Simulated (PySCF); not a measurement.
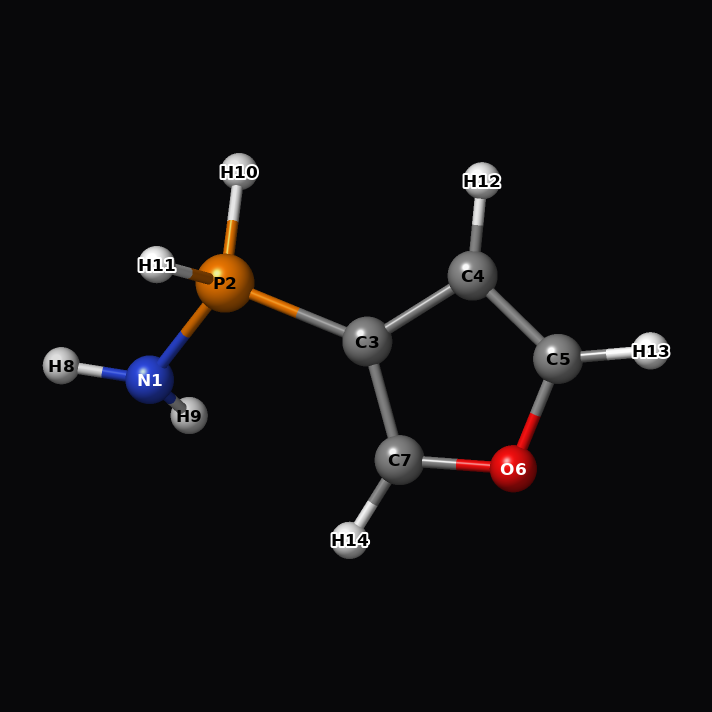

Charge +1, singlet. The geometry was computed by an optimisation with GFN2-xTB. No frequency run is at hand to confirm it as a minimum. Method: B3LYP/pcJ-1 indirect spin-spin coupling, non-relativistic, gas phase (PySCF 2.14.0). Isotopes: 13C, 1H, 15N, 17O, 31P.

Give the spin–spin coupling constants of these pairs, with the number of bonds between them: N1/P2, N1/H8, N1/H9, P2/H10, P2/C3, N1/H11, P2/H9, P2/H8, P2/C7, N1/C4, P2/H14, P2/H12, P2/C5.

```csv
pair,bonds apart,J (Hz)
"N1, P2",1,6.3
"N1, H8",1,−89.7
"N1, H9",1,−89.1
"P2, H10",1,528.8
"P2, C3",1,137.3
"N1, H11",2,−9.2
"P2, H9",2,3.7
"P2, H8",2,8.8
"P2, C7",2,24.0
"N1, C4",3,−1.3
"P2, H14",3,2.7
"P2, H12",3,7.4
"P2, C5",3,20.3
```

The geometry is semi-empirical. Around P such bond lengths and angles can be off by a tenth of an ångström or more and by several degrees, and values that hang on the shape move with them.

Run time: the B3LYP/pcJ-1 indirect spin-spin coupling run behind this (14 atoms in its input) took 2.3 min on one thread (processor not recorded).
